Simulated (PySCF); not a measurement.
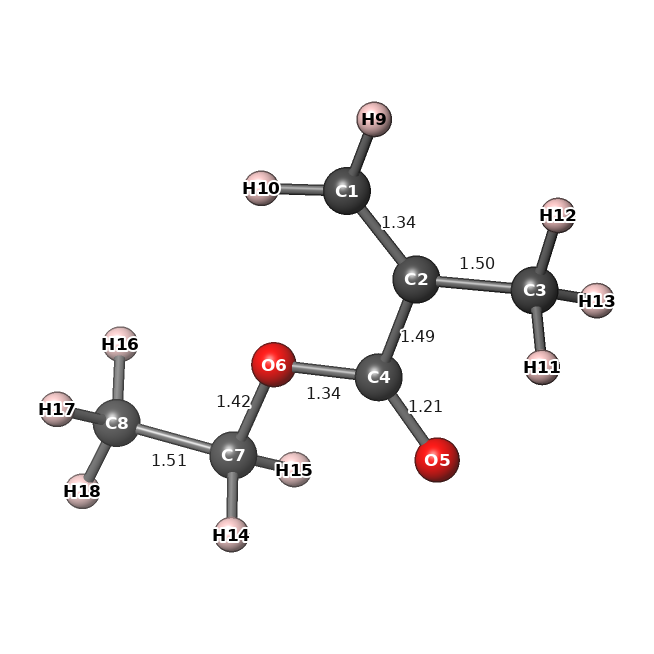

Bond lengths are marked in Å; every bond is drawn as one stick. Computed geometry: PBE0-D3(BJ)/def2-SVP optimisation. No frequency run is at hand to confirm it as a minimum.

### Which of the marked bonds are single, double, triple or aromatic?

C1–C2 double; C2–C3 single; C2–C4 single; C4–O5 double; C4–O6 single; O6–C7 single; C7–C8 single.

### Give the structure as SMILES.

C=C(C)C(=O)OCC

The PBE0-D3(BJ)/def2-SVP geometry optimisation behind this (18 atoms in its input) took 98 s of wall time on one thread (processor not recorded).
